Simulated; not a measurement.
Consider PtS2 (1T monolayer).

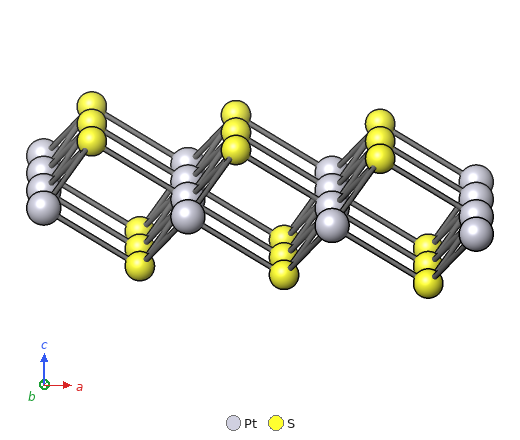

The structure (platinum light grey, sulfur yellow). 3×3×1 cells are drawn. Some periodic images of atoms are drawn too.

The cell holds 3 atoms: 1 Pt and 2 S. Its edges and angles: a = 3.541 Å, b = 3.541 Å, c = 28.200 Å, α = 90.0°, β = 90.0°, γ = 120.0°. Vacuum lies along c.

```xyz
3
Lattice="3.5414 0.0000 0.0000 -1.7707 3.0670 0.0000 0.0000 0.0000 28.2000" Properties=species:S:1:pos:R:3
Pt    0.0000    0.0000   14.1000
S     0.0000    2.0446   15.3418
S     1.7707    1.0223   12.8582
```

The structure was relaxed with PBE-D3(BJ). The runs that relaxed it are not among those shown. Spin-orbit coupling is left out unless a run names it. PAW set soft_2, made with PBE.

Gaps computed with an electronic-structure code without a self-energy: PBE 1.82 eV and HSE06 2.68 eV.

Question: What gap should G0W0 on PBE give (6×6×1 mesh, 283 empty bands, screening to 55 eV, default PAW files)?

About 3.11 eV: on its mesh the run moves the gap from 2.08 eV by +1.02 eV. Among the scalar-relativistic levels given, HSE06 is nearest (−0.43 eV). Bands and cutoff are finite, so the gap is not at the basis limit. The miss can reach some tenths of an eV and take either sign; the mesh is an error of its own. The mesh in the plane is coarse for a sheet; gap and any exciton binding can still move on denser ones. The runs have no spin polarisation. For a closed low-spin shell that is the natural state; where a d or f shell is open it is a constraint, and the gap is then not the crystal's own. With d states at the gap, one-shot GW leans hard on its start. The many-body steps are scalar-relativistic: spin-orbit coupling is not in them.

What the underlying runs cost (PtS2, 3 atoms, k-mesh 6×6×1, cutoff 420 eV), all on 4 threads of Arm Neoverse V1, shared host:

| run | level | empty bands | screening cutoff | frequencies | wall time |
| --- | --- | --- | --- | --- | --- |
| SCF and bands | PBE | – | – | – | 2.8 s |
| G0W0 | PBE | 283 | 55 eV | contour deformation | 56 s |
| SCF and bands | HSE06 | – | – | – | 66 s |

[Paths, hosts, dates, memory and timing lines, banners, echoed tables and standing remarks are left out of the program output.]

[Logs are printed without paths, hosts, clocks, repeated set-up lines and the standing remarks that a program may print on its own settings, such as how far it seeks lower states.]

[Runs of the session that timed out or met a known fault of the program may be left out.]

[Cells called generated may have been cut or substituted from an entry of the Crystallography Open Database or the Materials Project.]

[Hosts, paths, dates, database ids (printed as entryN), source tags and the programs' standing remarks are cut or masked in the printed files.]
